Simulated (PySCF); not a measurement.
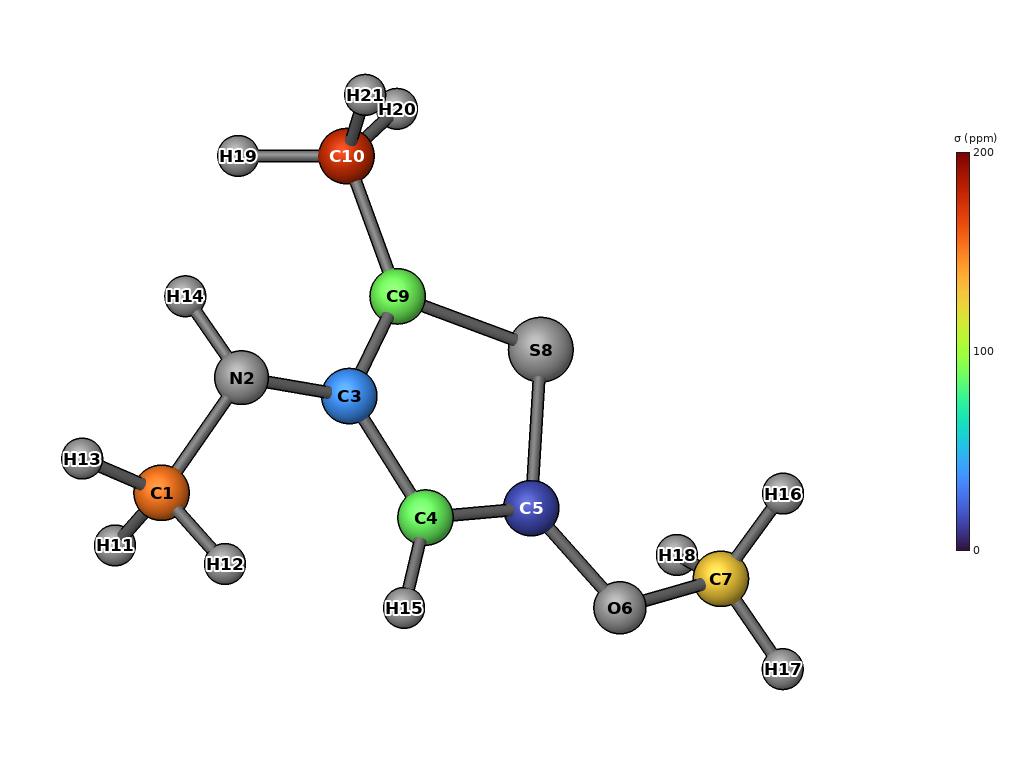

Atoms are coloured by their isotropic NMR shieldings (C only, the others grey). Computed geometry: GFN2-xTB optimisation. No frequency run is at hand to confirm it as a minimum. Method: GIAO PBE0/pcSseg-1 NMR shielding, non-relativistic, gas phase (PySCF 2.14.0).

Q: Which C atom is the most shielded (lowest chemical shift)?

A: C10 (174.4 ppm).

Q: Which C atom is the least shielded (highest chemical shift)?

A: C5 (16.6 ppm).

Q: How wide is the range of C shifts?

A: 157.8 ppm.

Give the isotropic NMR shieldings of the C atoms atom by atom.

| atom | σ (ppm) |
| --- | --- |
| C1 | 151.8 |
| C3 | 38.5 |
| C4 | 88.0 |
| C5 | 16.6 |
| C7 | 127.8 |
| C9 | 89.7 |
| C10 | 174.4 |

Timing: the PBE0/pcSseg-1 NMR shielding run behind this (21 atoms in its input) took 51 s (wall time) on one thread of Arm Neoverse V1, with a peak memory of 1.1 GiB. The host was shared, so the time is rough.
